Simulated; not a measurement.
Ga5As4H16 (charge −1): single-point calculation

Ga5As4H16 (Ga5As4 zinc blende off sphere), charge −1, set up with RKS PBE1PBE-rvv10/def2-SVP.

The geometry comes from this level: PBE-D4/def2-SVP.

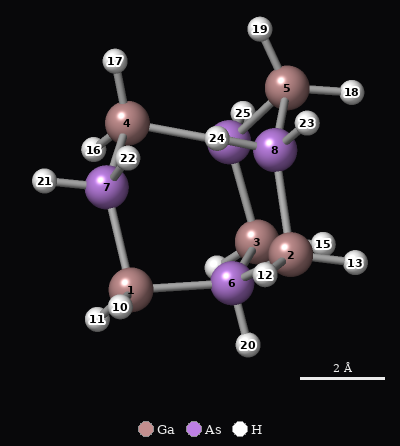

*The structure (ball-and-stick view, seen at a tilt; atoms are numbered from 1 in the order of the input). Sticks mark near contacts.*

Bond lengths as drawn: As–Ga 2.48 to 2.53 Å, As–H 1.53 Å and Ga–H 1.59 Å.

## Input
```yaml
crystal:
  periodic: [false, false, false]
  atoms:
    - {symbol: Ga, position_ang: [0.238309, -3.074695, -0.136487]}
    - {symbol: Ga, position_ang: [0.232651, -0.135447, -3.075345]}
    - {symbol: Ga, position_ang: [-2.696768, -0.006708, -0.001708]}
    - {symbol: Ga, position_ang: [0.229314, 0.134294, 3.074789]}
    - {symbol: Ga, position_ang: [0.222540, 3.075246, 0.136492]}
    - {symbol: As, position_ang: [-1.079449, -1.361237, -1.359552]}
    - {symbol: As, position_ang: [1.346688, -1.546356, 1.548286]}
    - {symbol: As, position_ang: [1.338290, 1.554883, -1.550628]}
    - {symbol: As, position_ang: [-1.087299, 1.354358, 1.358043]}
    - {symbol: H, position_ang: [1.394930, -3.695898, -1.033764]}
    - {symbol: H, position_ang: [-0.702533, -4.013074, 0.736382]}
    - {symbol: H, position_ang: [1.392166, -1.029501, -3.696569]}
    - {symbol: H, position_ang: [-0.712212, 0.732338, -4.013808]}
    - {symbol: H, position_ang: [-3.482578, -0.986323, 0.973316]}
    - {symbol: H, position_ang: [-3.485310, 0.968154, -0.979034]}
    - {symbol: H, position_ang: [-0.711511, -0.741177, 4.010405]}
    - {symbol: H, position_ang: [1.381916, 1.034708, 3.698989]}
    - {symbol: H, position_ang: [-0.722953, 4.010350, -0.734847]}
    - {symbol: H, position_ang: [1.376500, 3.700644, 1.034365]}
    - {symbol: H, position_ang: [-1.986803, -2.235497, -2.232044]}
    - {symbol: H, position_ang: [2.273586, -2.408049, 2.411570]}
    - {symbol: H, position_ang: [2.473500, -0.813472, 0.818766]}
    - {symbol: H, position_ang: [2.255447, 2.423969, -2.417196]}
    - {symbol: H, position_ang: [2.473417, 0.831960, -0.824362]}
    - {symbol: H, position_ang: [-1.999239, 2.224130, 2.230140]}
basis:
  gaussian: {orbitals: def2-SVP}
total_charge: -1
hamiltonian: {xc: {name: PBE1PBE}, dispersion: rvv10}
output: {forces: true}
```

Run as:
```bash
dft run in.yaml --threads 2 --pin off --events-out ev --progress --plain --max-ram 32768MiB --backend cuda --devices 0, --max-vram 18GiB
```

## What the program printed
```
Error: YAML parse error: error: line 32 column 19: hamiltonian.xc: no functional is named "PBE1PBE"; the names, which are not case-sensitive, are SVWN5, SPW92, PBE, PBE0, PBEsol, revPBE, revPBE0, RPBE, rPW86-PBE, HSE06, wPBEh, LC-wPBE, HISS, HF, BLYP, B3LYP, B3LYP5, BHLYP, CAM-B3LYP, r2SCAN, r2SCANh, r2SCAN0, r2SCAN50, B97, wB97, wB97X, wB97X-V, B97M-V, wB97M-V, B2PLYP, B2GP-PLYP, PBE0-DH, PBE-QIDH
  --> <input>:32:19
   |
30 |   gaussian: {orbitals: def2-SVP}
31 | total_charge: -1
32 | hamiltonian: {xc: {name: PBE1PBE}, dispersion: rvv10}
   |                   ^ hamiltonian.xc: no functional is named "PBE1PBE"; the names, which are not case-sensitive, are SVWN5, SPW92, PBE, PBE0, PBEsol, revPBE, revPBE0, RPBE, rPW86-PBE, HSE06, wPBEh, LC-wPBE, HISS, HF, BLYP, B3LYP, B3LYP5, BHLYP, CAM-B3LYP, r2SCAN, r2SCANh, r2SCAN0, r2SCAN50, B97, wB97, wB97X, wB97X-V, B97M-V, wB97M-V, B2PLYP, B2GP-PLYP, PBE0-DH, PBE-QIDH
33 | output: {forces: true}
   |
```

## What the run reported

```json
{"quantity": "outcome", "value": "refused by the program"}
{"quantity": "hardware", "value": "2 CPU threads, shared host"}
```

A setting was made wrong on purpose: method. The program refused the input: “YAML parse error: error: line 32 column 19: hamiltonian.xc: no functional is named "PBE1PBE" …”

Time and hardware: the run behind this (25 atoms in its input) lasted 0.05 s of wall time on one NVIDIA H100 GPU, with 2 threads of AMD EPYC 7R13. The machine and GPU were shared, so the time is rough. The program was a development build.
